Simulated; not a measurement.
Run report: BH3Cl2O, molecular dynamics (part 1 of 4)

BH3Cl2O, computed with RKS PBE-D4/6-31G*.

It belongs to a series of runs on one base structure; here: dynamics from the highest image of the converged band. Figures and captions count atoms from 1; the log counts them from 0 in places.

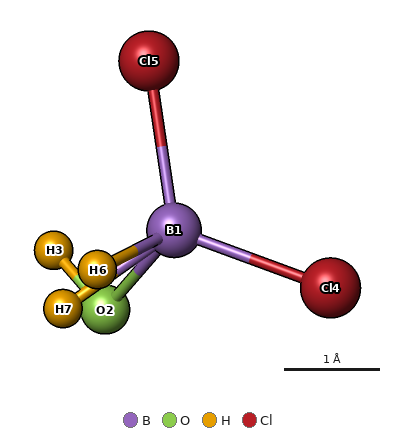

**Figure 1.** The structure as given in the input (ball-and-stick view, seen at an oblique angle; atoms are numbered from 1 in the order of the input).

### Key numbers

- outcome: finished
- mean temperature over the second half: 2511 K
- trajectory: 200 steps, 100 fs
- ensemble: nve
- temperature in the input: 300.0 K
- time step: 0.5 fs
- potential energy (last step): −27805.5817 eV
- mean-field energy (last step): −27805.4619 eV
- largest force (length of the vector) (last step): 4.234 eV/Å
- hardware: 1 thread of Arm Neoverse V2, 24 GiB of memory available, shared host
- wall time: 5.4 min
- peak memory: 0.12 GiB

So short a trajectory is not equilibrated.

### The input
```yaml
crystal:
  periodic: [false, false, false]
  atoms:
    - { symbol: B, position_ang: [0.074947, 0.221744, 0.118034] }
    - { symbol: O, position_ang: [0.075899, -0.046797, 1.650902] }
    - { symbol: H, position_ang: [-0.853656, -0.225509, 1.920153] }
    - { symbol: Cl, position_ang: [1.531449, -0.427333, -0.693622] }
    - { symbol: Cl, position_ang: [-1.548627, -0.040417, -0.639693] }
    - { symbol: H, position_ang: [0.238809, 1.565824, 0.236114] }
    - { symbol: H, position_ang: [0.14818, 1.17049, 1.193713] }
basis:
  gaussian: { orbitals: "6-31G*" }
hamiltonian:
  xc: pbe
  dispersion: d4
md:
  timestep: 0.5
  n_steps: 200
  ensemble: nve
  temperature: 300.0
  initial_velocities: maxwell_boltzmann
  seed: 2166
```

Launched with:
```bash
dft run input.yaml --threads 1 --pin off --max-ram 2048MiB --backend cpu --events-out ev --progress --plain --runs-dir out
```

### The program's output
```
Engine: dft, aarch64-unknown-linux-gnu
Functional definition: PBE
  parameter kappa = 0.804
  parameter beta = 0.06672455060314922
  exchange = pbe_x(kappa = kappa, mu = beta*pi^2/3)
  correlation = pbe_c(beta = beta)
870 factors; their error is unknown
mean field evaluation 1: about -27800.4916 eV, gradient 4.4e1 eV
mean field evaluation 2: about -27786.3025 eV, gradient 9.6e1 eV
mean field evaluation 4: about -27803.8888 eV, gradient 2.6e0 eV
mean field evaluation 8: about -27803.9101 eV, gradient 6.9e-2 eV
mean field evaluation 16: about -27803.8692 eV, gradient 3.2e-5 eV
mean field -27803.86919544 eV, -1021.7733467929 hartree, gradient 3.2e-5 eV, S^2 0.000000; 0 other end points of the search recorded, 0 dependent functions left out
the calculation of the forces begins
reference -27803.86921866 eV, -1021.7733476465 hartree; 25, 25 occupied and 49, 49 virtual orbitals, 870 factors
md step     0: t =     0.00 fs  T =   300.0 K  F+E_penalty+E_count = -27804.02043366 eV  E_kin = 0.193890 eV  conserved = -27803.82654366 eV  (25 SCF iters)
these checks for a lower state are left out or cut short: starts, cluster_reference, orbital_swaps, neighbouring_geometries, increment
870 factors; their error is unknown
mean field -27803.86355497 eV, -1021.7731395096 hartree, gradient 8.3e-6 eV, S^2 0.000000; 0 other end points of the search recorded, 0 dependent functions left out
the calculation of the forces begins
reference -27803.86357826 eV, -1021.7731403656 hartree; 25, 25 occupied and 49, 49 virtual orbitals, 870 factors
md step     1: t =     0.50 fs  T =   290.7 K  F+E_penalty+E_count = -27804.01425066 eV  E_kin = 0.187874 eV  conserved = -27803.82637678 eV  (30 SCF iters, 3 dispersion substeps)
[... from here on the SCF iterations and repeated set-up lines of each step are left out, up to the last step ...]
md step     2: t =     1.00 fs  T =   265.9 K  F+E_penalty+E_count = -27803.99786555 eV  E_kin = 0.171824 eV  conserved = -27803.82604171 eV  (30 SCF iters, 3 dispersion substeps)
md step     3: t =     1.50 fs  T =   233.1 K  F+E_penalty+E_count = -27803.97631838 eV  E_kin = 0.150649 eV  conserved = -27803.82566975 eV  (30 SCF iters, 3 dispersion substeps)
md step     4: t =     2.00 fs  T =   201.2 K  F+E_penalty+E_count = -27803.95539256 eV  E_kin = 0.130030 eV  conserved = -27803.82536240 eV  (30 SCF iters, 3 dispersion substeps)
md step     5: t =     2.50 fs  T =   177.6 K  F+E_penalty+E_count = -27803.93994945 eV  E_kin = 0.114766 eV  conserved = -27803.82518339 eV  (30 SCF iters, 3 dispersion substeps)
md step     6: t =     3.00 fs  T =   166.6 K  F+E_penalty+E_count = -27803.93283371 eV  E_kin = 0.107668 eV  conserved = -27803.82516524 eV  (30 SCF iters, 3 dispersion substeps)
md step     7: t =     3.50 fs  T =   168.7 K  F+E_penalty+E_count = -27803.93432356 eV  E_kin = 0.109012 eV  conserved = -27803.82531170 eV  (30 SCF iters, 3 dispersion substeps)
md step     8: t =     4.00 fs  T =   180.3 K  F+E_penalty+E_count = -27803.94210388 eV  E_kin = 0.116516 eV  conserved = -27803.82558813 eV  (30 SCF iters, 3 dispersion substeps)
md step     9: t =     4.50 fs  T =   194.9 K  F+E_penalty+E_count = -27803.95189394 eV  E_kin = 0.125988 eV  conserved = -27803.82590620 eV  (30 SCF iters, 3 dispersion substeps)
md step    10: t =     5.00 fs  T =   205.5 K  F+E_penalty+E_count = -27803.95891798 eV  E_kin = 0.132795 eV  conserved = -27803.82612308 eV  (29 SCF iters, 3 dispersion substeps)
md step    11: t =     5.50 fs  T =   207.4 K  F+E_penalty+E_count = -27803.96014489 eV  E_kin = 0.134056 eV  conserved = -27803.82608843 eV  (29 SCF iters, 3 dispersion substeps)
md step    12: t =     6.00 fs  T =   202.3 K  F+E_penalty+E_count = -27803.95649813 eV  E_kin = 0.130745 eV  conserved = -27803.82575279 eV  (29 SCF iters, 3 dispersion substeps)
md step    13: t =     6.50 fs  T =   198.2 K  F+E_penalty+E_count = -27803.95340173 eV  E_kin = 0.128128 eV  conserved = -27803.82527384 eV  (29 SCF iters, 3 dispersion substeps)
md step    14: t =     7.00 fs  T =   206.2 K  F+E_penalty+E_count = -27803.95824167 eV  E_kin = 0.133271 eV  conserved = -27803.82497041 eV  (29 SCF iters, 3 dispersion substeps)
md step    15: t =     7.50 fs  T =   232.9 K  F+E_penalty+E_count = -27803.97560459 eV  E_kin = 0.150531 eV  conserved = -27803.82507408 eV  (29 SCF iters, 3 dispersion substeps)
md step    16: t =     8.00 fs  T =   276.1 K  F+E_penalty+E_count = -27804.00392027 eV  E_kin = 0.178414 eV  conserved = -27803.82550589 eV  (29 SCF iters, 3 dispersion substeps)
md step    17: t =     8.50 fs  T =   326.0 K  F+E_penalty+E_count = -27804.03664230 eV  E_kin = 0.210693 eV  conserved = -27803.82594887 eV  (26 SCF iters, 3 dispersion substeps)
md step    18: t =     9.00 fs  T =   372.6 K  F+E_penalty+E_count = -27804.06691741 eV  E_kin = 0.240789 eV  conserved = -27803.82612816 eV  (30 SCF iters, 3 dispersion substeps)
md step    19: t =     9.50 fs  T =   410.9 K  F+E_penalty+E_count = -27804.09152144 eV  E_kin = 0.265537 eV  conserved = -27803.82598438 eV  (29 SCF iters, 3 dispersion substeps)
md step    20: t =    10.00 fs  T =   442.8 K  F+E_penalty+E_count = -27804.11181740 eV  E_kin = 0.286197 eV  conserved = -27803.82562041 eV  (29 SCF iters, 3 dispersion substeps)
md step    21: t =    10.50 fs  T =   476.3 K  F+E_penalty+E_count = -27804.13303994 eV  E_kin = 0.307827 eV  conserved = -27803.82521330 eV  (29 SCF iters, 3 dispersion substeps)
md step    22: t =    11.00 fs  T =   521.0 K  F+E_penalty+E_count = -27804.16166614 eV  E_kin = 0.336741 eV  conserved = -27803.82492484 eV  (28 SCF iters, 3 dispersion substeps)
md step    23: t =    11.50 fs  T =   584.4 K  F+E_penalty+E_count = -27804.20254013 eV  E_kin = 0.377668 eV  conserved = -27803.82487170 eV  (28 SCF iters, 3 dispersion substeps)
md step    24: t =    12.00 fs  T =   668.2 K  F+E_penalty+E_count = -27804.25696201 eV  E_kin = 0.431851 eV  conserved = -27803.82511085 eV  (28 SCF iters, 3 dispersion substeps)
md step    25: t =    12.50 fs  T =   767.9 K  F+E_penalty+E_count = -27804.32187622 eV  E_kin = 0.496271 eV  conserved = -27803.82560486 eV  (28 SCF iters, 3 dispersion substeps)
md step    26: t =    13.00 fs  T =   873.4 K  F+E_penalty+E_count = -27804.39066939 eV  E_kin = 0.564491 eV  conserved = -27803.82617876 eV  (28 SCF iters, 3 dispersion substeps)
md step    27: t =    13.50 fs  T =   974.0 K  F+E_penalty+E_count = -27804.45600251 eV  E_kin = 0.629474 eV  conserved = -27803.82652816 eV  (28 SCF iters, 3 dispersion substeps)
md step    28: t =    14.00 fs  T =  1064.3 K  F+E_penalty+E_count = -27804.51428025 eV  E_kin = 0.687888 eV  conserved = -27803.82639191 eV  (28 SCF iters, 3 dispersion substeps)
md step    29: t =    14.50 fs  T =  1150.0 K  F+E_penalty+E_count = -27804.56909869 eV  E_kin = 0.743248 eV  conserved = -27803.82585103 eV  (28 SCF iters, 3 dispersion substeps)
md step    30: t =    15.00 fs  T =  1244.3 K  F+E_penalty+E_count = -27804.62957974 eV  E_kin = 0.804205 eV  conserved = -27803.82537485 eV  (28 SCF iters, 3 dispersion substeps)
md step    31: t =    15.50 fs  T =  1358.4 K  F+E_penalty+E_count = -27804.70332406 eV  E_kin = 0.877951 eV  conserved = -27803.82537260 eV  (27 SCF iters, 3 dispersion substeps)
md step    32: t =    16.00 fs  T =  1492.5 K  F+E_penalty+E_count = -27804.79038734 eV  E_kin = 0.964581 eV  conserved = -27803.82580679 eV  (27 SCF iters, 3 dispersion substeps)
md step    33: t =    16.50 fs  T =  1636.1 K  F+E_penalty+E_count = -27804.88378938 eV  E_kin = 1.057412 eV  conserved = -27803.82637747 eV  (27 SCF iters, 3 dispersion substeps)
md step    34: t =    17.00 fs  T =  1775.3 K  F+E_penalty+E_count = -27804.97418828 eV  E_kin = 1.147364 eV  conserved = -27803.82682418 eV  (27 SCF iters, 3 dispersion substeps)
md step    35: t =    17.50 fs  T =  1898.7 K  F+E_penalty+E_count = -27805.05413999 eV  E_kin = 1.227144 eV  conserved = -27803.82699624 eV  (27 SCF iters, 3 dispersion substeps)
md step    36: t =    18.00 fs  T =  2001.6 K  F+E_penalty+E_count = -27805.12051223 eV  E_kin = 1.293646 eV  conserved = -27803.82686580 eV  (26 SCF iters, 3 dispersion substeps)
md step    37: t =    18.50 fs  T =  2086.2 K  F+E_penalty+E_count = -27805.17482544 eV  E_kin = 1.348283 eV  conserved = -27803.82654217 eV  (27 SCF iters, 3 dispersion substeps)
md step    38: t =    19.00 fs  T =  2159.1 K  F+E_penalty+E_count = -27805.22161394 eV  E_kin = 1.395397 eV  conserved = -27803.82621670 eV  (28 SCF iters, 3 dispersion substeps)
md step    39: t =    19.50 fs  T =  2227.5 K  F+E_penalty+E_count = -27805.26570736 eV  E_kin = 1.439626 eV  conserved = -27803.82608109 eV  (28 SCF iters, 3 dispersion substeps)
md step    40: t =    20.00 fs  T =  2294.7 K  F+E_penalty+E_count = -27805.30932809 eV  E_kin = 1.483084 eV  conserved = -27803.82624437 eV  (28 SCF iters, 3 dispersion substeps)
md step    41: t =    20.50 fs  T =  2357.5 K  F+E_penalty+E_count = -27805.35027140 eV  E_kin = 1.523633 eV  conserved = -27803.82663830 eV  (27 SCF iters, 3 dispersion substeps)
md step    42: t =    21.00 fs  T =  2407.6 K  F+E_penalty+E_count = -27805.38300057 eV  E_kin = 1.556021 eV  conserved = -27803.82697950 eV  (27 SCF iters, 3 dispersion substeps)
md step    43: t =    21.50 fs  T =  2438.8 K  F+E_penalty+E_count = -27805.40312199 eV  E_kin = 1.576225 eV  conserved = -27803.82689725 eV  (28 SCF iters, 3 dispersion substeps)
md step    44: t =    22.00 fs  T =  2454.7 K  F+E_penalty+E_count = -27805.41277267 eV  E_kin = 1.586473 eV  conserved = -27803.82629930 eV  (27 SCF iters, 3 dispersion substeps)
md step    45: t =    22.50 fs  T =  2469.0 K  F+E_penalty+E_count = -27805.42140115 eV  E_kin = 1.595702 eV  conserved = -27803.82569922 eV  (28 SCF iters, 3 dispersion substeps)
md step    46: t =    23.00 fs  T =  2494.4 K  F+E_penalty+E_count = -27805.43794666 eV  E_kin = 1.612141 eV  conserved = -27803.82580612 eV  (27 SCF iters, 3 dispersion substeps)
md step    47: t =    23.50 fs  T =  2528.8 K  F+E_penalty+E_count = -27805.46091352 eV  E_kin = 1.634360 eV  conserved = -27803.82655385 eV  (28 SCF iters, 3 dispersion substeps)
md step    48: t =    24.00 fs  T =  2556.7 K  F+E_penalty+E_count = -27805.47948964 eV  E_kin = 1.652416 eV  conserved = -27803.82707324 eV  (28 SCF iters, 3 dispersion substeps)
md step    49: t =    24.50 fs  T =  2567.1 K  F+E_penalty+E_count = -27805.48586400 eV  E_kin = 1.659098 eV  conserved = -27803.82676628 eV  (27 SCF iters, 3 dispersion substeps)
md step    50: t =    25.00 fs  T =  2565.7 K  F+E_penalty+E_count = -27805.48409561 eV  E_kin = 1.658205 eV  conserved = -27803.82589061 eV  (27 SCF iters, 3 dispersion substeps)
md step    51: t =    25.50 fs  T =  2571.1 K  F+E_penalty+E_count = -27805.48682411 eV  E_kin = 1.661686 eV  conserved = -27803.82513849 eV  (29 SCF iters, 3 dispersion substeps)
md step    52: t =    26.00 fs  T =  2599.8 K  F+E_penalty+E_count = -27805.50521810 eV  E_kin = 1.680248 eV  conserved = -27803.82496976 eV  (29 SCF iters, 3 dispersion substeps)
md step    53: t =    26.50 fs  T =  2655.9 K  F+E_penalty+E_count = -27805.54186741 eV  E_kin = 1.716515 eV  conserved = -27803.82535280 eV  (29 SCF iters, 3 dispersion substeps)
md step    54: t =    27.00 fs  T =  2730.8 K  F+E_penalty+E_count = -27805.59090528 eV  E_kin = 1.764918 eV  conserved = -27803.82598702 eV  (29 SCF iters, 3 dispersion substeps)
md step    55: t =    27.50 fs  T =  2809.5 K  F+E_penalty+E_count = -27805.64239726 eV  E_kin = 1.815766 eV  conserved = -27803.82663118 eV  (27 SCF iters, 3 dispersion substeps)
md step    56: t =    28.00 fs  T =  2876.2 K  F+E_penalty+E_count = -27805.68608311 eV  E_kin = 1.858912 eV  conserved = -27803.82717096 eV  (28 SCF iters, 3 dispersion substeps)
md step    57: t =    28.50 fs  T =  2918.1 K  F+E_penalty+E_count = -27805.71344203 eV  E_kin = 1.885969 eV  conserved = -27803.82747310 eV  (28 SCF iters, 3 dispersion substeps)
md step    58: t =    29.00 fs  T =  2928.7 K  F+E_penalty+E_count = -27805.72013738 eV  E_kin = 1.892835 eV  conserved = -27803.82730225 eV  (27 SCF iters, 3 dispersion substeps)
md step    59: t =    29.50 fs  T =  2913.6 K  F+E_penalty+E_count = -27805.70957227 eV  E_kin = 1.883048 eV  conserved = -27803.82652473 eV  (27 SCF iters, 3 dispersion substeps)
md step    60: t =    30.00 fs  T =  2891.4 K  F+E_penalty+E_count = -27805.69421971 eV  E_kin = 1.868698 eV  conserved = -27803.82552148 eV  (28 SCF iters, 3 dispersion substeps)
md step    61: t =    30.50 fs  T =  2884.3 K  F+E_penalty+E_count = -27805.68924463 eV  E_kin = 1.864091 eV  conserved = -27803.82515326 eV  (29 SCF iters, 3 dispersion substeps)
md step    62: t =    31.00 fs  T =  2899.6 K  F+E_penalty+E_count = -27805.69989553 eV  E_kin = 1.874031 eV  conserved = -27803.82586467 eV  (29 SCF iters, 3 dispersion substeps)
md step    63: t =    31.50 fs  T =  2921.6 K  F+E_penalty+E_count = -27805.71530631 eV  E_kin = 1.888227 eV  conserved = -27803.82707918 eV  (28 SCF iters, 3 dispersion substeps)
md step    64: t =    32.00 fs  T =  2922.6 K  F+E_penalty+E_count = -27805.71677858 eV  E_kin = 1.888899 eV  conserved = -27803.82787942 eV  (28 SCF iters, 3 dispersion substeps)
md step    65: t =    32.50 fs  T =  2883.4 K  F+E_penalty+E_count = -27805.69142158 eV  E_kin = 1.863566 eV  conserved = -27803.82785524 eV  (27 SCF iters, 3 dispersion substeps)
md step    66: t =    33.00 fs  T =  2803.4 K  F+E_penalty+E_count = -27805.63897725 eV  E_kin = 1.811849 eV  conserved = -27803.82712851 eV  (28 SCF iters, 3 dispersion substeps)
md step    67: t =    33.50 fs  T =  2699.0 K  F+E_penalty+E_count = -27805.57043160 eV  E_kin = 1.744388 eV  conserved = -27803.82604389 eV  (27 SCF iters, 3 dispersion substeps)
md step    68: t =    34.00 fs  T =  2595.5 K  F+E_penalty+E_count = -27805.50253277 eV  E_kin = 1.677493 eV  conserved = -27803.82504020 eV  (28 SCF iters, 3 dispersion substeps)
md step    69: t =    34.50 fs  T =  2516.1 K  F+E_penalty+E_count = -27805.45070274 eV  E_kin = 1.626129 eV  conserved = -27803.82457400 eV  (28 SCF iters, 3 dispersion substeps)
md step    70: t =    35.00 fs  T =  2471.2 K  F+E_penalty+E_count = -27805.42203731 eV  E_kin = 1.597138 eV  conserved = -27803.82489978 eV  (28 SCF iters, 3 dispersion substeps)
md step    71: t =    35.50 fs  T =  2453.5 K  F+E_penalty+E_count = -27805.41155745 eV  E_kin = 1.585706 eV  conserved = -27803.82585154 eV  (28 SCF iters, 3 dispersion substeps)
md step    72: t =    36.00 fs  T =  2441.4 K  F+E_penalty+E_count = -27805.40477731 eV  E_kin = 1.577891 eV  conserved = -27803.82688587 eV  (28 SCF iters, 3 dispersion substeps)
md step    73: t =    36.50 fs  T =  2411.7 K  F+E_penalty+E_count = -27805.38607771 eV  E_kin = 1.558712 eV  conserved = -27803.82736528 eV  (27 SCF iters, 3 dispersion substeps)
md step    74: t =    37.00 fs  T =  2354.4 K  F+E_penalty+E_count = -27805.34857133 eV  E_kin = 1.521675 eV  conserved = -27803.82689610 eV  (27 SCF iters, 3 dispersion substeps)
md step    75: t =    37.50 fs  T =  2281.0 K  F+E_penalty+E_count = -27805.29988514 eV  E_kin = 1.474202 eV  conserved = -27803.82568360 eV  (26 SCF iters, 3 dispersion substeps)
md step    76: t =    38.00 fs  T =  2218.7 K  F+E_penalty+E_count = -27805.25854091 eV  E_kin = 1.433924 eV  conserved = -27803.82461665 eV  (28 SCF iters, 3 dispersion substeps)
md step    77: t =    38.50 fs  T =  2191.0 K  F+E_penalty+E_count = -27805.24060842 eV  E_kin = 1.416074 eV  conserved = -27803.82453412 eV  (29 SCF iters, 3 dispersion substeps)
md step    78: t =    39.00 fs  T =  2200.6 K  F+E_penalty+E_count = -27805.24757648 eV  E_kin = 1.422275 eV  conserved = -27803.82530138 eV  (28 SCF iters, 3 dispersion substeps)
md step    79: t =    39.50 fs  T =  2231.1 K  F+E_penalty+E_count = -27805.26802890 eV  E_kin = 1.441933 eV  conserved = -27803.82609615 eV  (28 SCF iters, 3 dispersion substeps)
md step    80: t =    40.00 fs  T =  2263.6 K  F+E_penalty+E_count = -27805.28938004 eV  E_kin = 1.462970 eV  conserved = -27803.82640971 eV  (28 SCF iters, 3 dispersion substeps)
md step    81: t =    40.50 fs  T =  2289.2 K  F+E_penalty+E_count = -27805.30586971 eV  E_kin = 1.479540 eV  conserved = -27803.82632967 eV  (29 SCF iters, 3 dispersion substeps)
md step    82: t =    41.00 fs  T =  2308.3 K  F+E_penalty+E_count = -27805.31799599 eV  E_kin = 1.491847 eV  conserved = -27803.82614884 eV  (29 SCF iters, 3 dispersion substeps)
md step    83: t =    41.50 fs  T =  2324.5 K  F+E_penalty+E_count = -27805.32838481 eV  E_kin = 1.502357 eV  conserved = -27803.82602821 eV  (29 SCF iters, 3 dispersion substeps)
md step    84: t =    42.00 fs  T =  2341.3 K  F+E_penalty+E_count = -27805.33916328 eV  E_kin = 1.513204 eV  conserved = -27803.82595910 eV  (29 SCF iters, 3 dispersion substeps)
md step    85: t =    42.50 fs  T =  2360.9 K  F+E_penalty+E_count = -27805.35178253 eV  E_kin = 1.525881 eV  conserved = -27803.82590192 eV  (29 SCF iters, 3 dispersion substeps)
md step    86: t =    43.00 fs  T =  2385.0 K  F+E_penalty+E_count = -27805.36733733 eV  E_kin = 1.541403 eV  conserved = -27803.82593433 eV  (29 SCF iters, 3 dispersion substeps)
md step    87: t =    43.50 fs  T =  2412.4 K  F+E_penalty+E_count = -27805.38532274 eV  E_kin = 1.559107 eV  conserved = -27803.82621566 eV  (29 SCF iters, 3 dispersion substeps)
md step    88: t =    44.00 fs  T =  2436.7 K  F+E_penalty+E_count = -27805.40156489 eV  E_kin = 1.574844 eV  conserved = -27803.82672125 eV  (28 SCF iters, 3 dispersion substeps)
md step    89: t =    44.50 fs  T =  2447.7 K  F+E_penalty+E_count = -27805.40903726 eV  E_kin = 1.581974 eV  conserved = -27803.82706352 eV  (29 SCF iters, 3 dispersion substeps)
md step    90: t =    45.00 fs  T =  2439.5 K  F+E_penalty+E_count = -27805.40350652 eV  E_kin = 1.576657 eV  conserved = -27803.82684990 eV  (29 SCF iters, 3 dispersion substeps)
md step    91: t =    45.50 fs  T =  2417.4 K  F+E_penalty+E_count = -27805.38864701 eV  E_kin = 1.562342 eV  conserved = -27803.82630535 eV  (29 SCF iters, 3 dispersion substeps)
md step    92: t =    46.00 fs  T =  2392.5 K  F+E_penalty+E_count = -27805.37239035 eV  E_kin = 1.546248 eV  conserved = -27803.82614249 eV  (29 SCF iters, 3 dispersion substeps)
md step    93: t =    46.50 fs  T =  2368.0 K  F+E_penalty+E_count = -27805.35698409 eV  E_kin = 1.530418 eV  conserved = -27803.82656595 eV  (29 SCF iters, 3 dispersion substeps)
md step    94: t =    47.00 fs  T =  2335.2 K  F+E_penalty+E_count = -27805.33622234 eV  E_kin = 1.509247 eV  conserved = -27803.82697554 eV  (26 SCF iters, 3 dispersion substeps)
md step    95: t =    47.50 fs  T =  2285.4 K  F+E_penalty+E_count = -27805.30384853 eV  E_kin = 1.477032 eV  conserved = -27803.82681626 eV  (29 SCF iters, 3 dispersion substeps)
md step    96: t =    48.00 fs  T =  2221.4 K  F+E_penalty+E_count = -27805.26180731 eV  E_kin = 1.435673 eV  conserved = -27803.82613393 eV  (29 SCF iters, 3 dispersion substeps)
md step    97: t =    48.50 fs  T =  2158.1 K  F+E_penalty+E_count = -27805.22007799 eV  E_kin = 1.394749 eV  conserved = -27803.82532921 eV  (30 SCF iters, 3 dispersion substeps)
```
